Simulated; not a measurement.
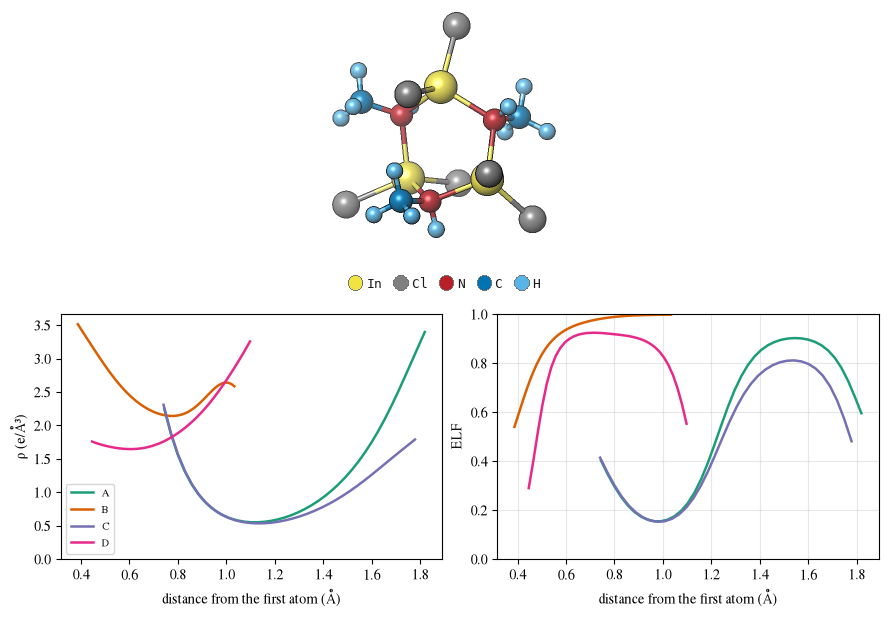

*C3H12Cl6In3N3 ((Cl2In-mu-NHMe)3). Electron density and electron localisation function along straight lines between neighbouring atoms. The curves leave out the atomic cores. The structure is drawn too.*

Geometry: PBE-D4/def2-SVP; core potentials replace the inner electrons of In; not at a stationary point (largest force 0.6 eV/Å).

Computed with an electronic-structure code, RKS PBE0-D4/def2-TZVP.

The calculation's input:

```
crystal:
  periodic: [false, false, false]
  atoms:
    - {symbol: In, position_ang: [-0.248284, -0.381146, 1.956520]}
    - {symbol: Cl, position_ang: [-1.113065, -2.519861, 1.359122]}
    - {symbol: Cl, position_ang: [-0.215157, 0.385251, 4.202406]}
    - {symbol: N, position_ang: [-1.518448, 1.010986, 0.802354]}
    - {symbol: C, position_ang: [-2.956096, 0.657647, 0.950220]}
    - {symbol: In, position_ang: [-0.867141, 1.296252, -1.291160]}
    - {symbol: Cl, position_ang: [-2.819201, 1.527226, -2.622433]}
    - {symbol: Cl, position_ang: [0.737846, 3.035678, -1.016314]}
    - {symbol: N, position_ang: [0.215751, -0.475758, -2.029288]}
    - {symbol: C, position_ang: [-0.676368, -1.639307, -2.287628]}
    - {symbol: In, position_ang: [2.065393, -0.959068, -0.900671]}
    - {symbol: Cl, position_ang: [2.305391, -3.316576, -0.837784]}
    - {symbol: Cl, position_ang: [3.783471, 0.347523, -1.880141]}
    - {symbol: N, position_ang: [1.825952, -0.311536, 1.209114]}
    - {symbol: C, position_ang: [2.531599, 0.953519, 1.552660]}
    - {symbol: H, position_ang: [-1.358095, 1.944058, 1.215324]}
    - {symbol: H, position_ang: [-3.288055, 0.787456, 2.001636]}
    - {symbol: H, position_ang: [-3.101820, -0.406272, 0.676472]}
    - {symbol: H, position_ang: [-3.595682, 1.276577, 0.287575]}
    - {symbol: H, position_ang: [0.602285, -0.148773, -2.930729]}
    - {symbol: H, position_ang: [-0.118413, -2.466670, -2.770306]}
    - {symbol: H, position_ang: [-1.529746, -1.345487, -2.932868]}
    - {symbol: H, position_ang: [-1.071306, -2.022408, -1.326627]}
    - {symbol: H, position_ang: [2.277441, -1.091023, 1.716744]}
    - {symbol: H, position_ang: [2.071743, 1.795119, 0.998983]}
    - {symbol: H, position_ang: [3.598861, 0.905957, 1.256503]}
    - {symbol: H, position_ang: [2.461147, 1.160615, 2.640284]}
basis:
  gaussian: {orbitals: def2-TZVP, fitting: {mean_field: def2-universal-jkfit}, initial_orbitals: start.molden}
hamiltonian: {xc: pbe0, dispersion: d4}
scf: {omitted_lower_state_checks: [starts]}
output: {forces: true, orbitals: {seedname: orbitals}}
```

Run with:

```sh
dft run in.yaml --threads 2 --pin off --events-out ev --progress --plain --max-ram 22528MiB --backend cuda --devices 0, --max-vram 18GiB
```

Which curve belongs to which contact (C–N, In–Cl, In–N and N–H)? The first atom named is at distance zero.

Answer. Curve A: In–N (2.20 Å): ρ at the midpoint is about 0.55 e/Å³; the ELF peaks at about 0.90 in the valence shell of N, 0.7 Å from its nucleus, and drops to about 0.15 between the two atoms. Curve B: N–H (1.03 Å): ρ is about 2.8 e/Å³ halfway; the ELF climbs to about 1 towards the hydrogen, as it does in any bond to H (a covalent bond by its length). Curve C: In–Cl (2.37 Å): ρ at the midpoint is about 0.55 e/Å³; the ELF peaks at about 0.80 in the valence shell of Cl, 0.8 Å from its nucleus, and drops to about 0.15 between the two atoms. Curve D: C–N (1.49 Å): the density is about 1.8 e/Å³ at the midpoint; the ELF peaks at about 0.90 between the atoms: localised, covalent bonding.

Time and hardware: the PBE0-D4/def2-TZVP single point behind this (27 atoms in its input) took 9.5 s of wall time on one NVIDIA H100 GPU, with 2 threads of AMD EPYC 7R13. The host and GPU were shared with other jobs. The program was a development build.
